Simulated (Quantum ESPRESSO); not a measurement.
# Dipole at the next field: 1T-PbCl2, 1 layer

**Set-up.** Quantum ESPRESSO 7.5, PBE, SG15 norm-conserving; sawtooth field along the normal with dipole correction, ions clamped, threshold 1e-9 Ry; cell area 16.671 Å².

| field (V/Å) | dipole (e Å a cell) |
| --- | --- |
| 0 | 0.00002 |
| 0.1 | 0.03639 |
| 0.2 | 0.07283 |

One more run was made and is withheld. What is the dipole at 0.4 V/Å, and what electrostatic thickness 4πα/A follows from the rows?

**Worked estimate.** The slope is (0.07283 − (0.00002))/0.2 = 0.3640 e Å²/V, so 4πα/A = 180.95 × 0.3640/16.671 = 3.95 Å. Linear response gives p = 0.00002 + 0.3640 × (0.4) = 0.14564 e Å; a parabola through the three rows gives 0.14592.

What the calculation gave: p = 0.14572 e Å. The line misses by 0.1 % of the induced dipole and the parabola by 0.1 %. The response is linear over this range.

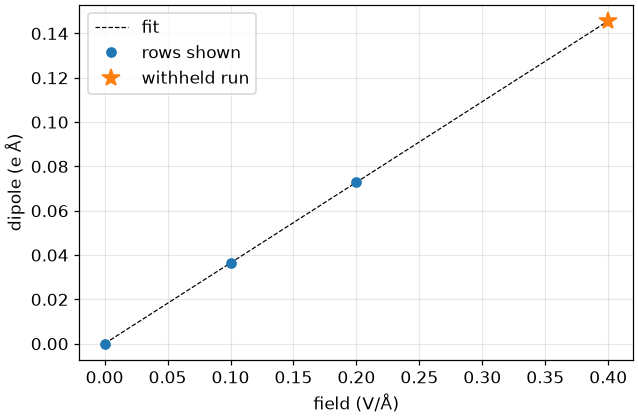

The rows shown, the fit and the withheld run.

**Limits.** Electrons alone respond; local and semilocal functionals tend to overscreen.

Wall times in the study that this comes from, which may hold more runs than are used here (Quantum ESPRESSO's pw.x, SCF, PBE, PbCl2, 3 atoms, k-mesh 12×12×1, cutoff 60 Ry): 4 runs, 2.2 to 2.6 min each, on 4 MPI ranks of Arm Neoverse V2, shared host.
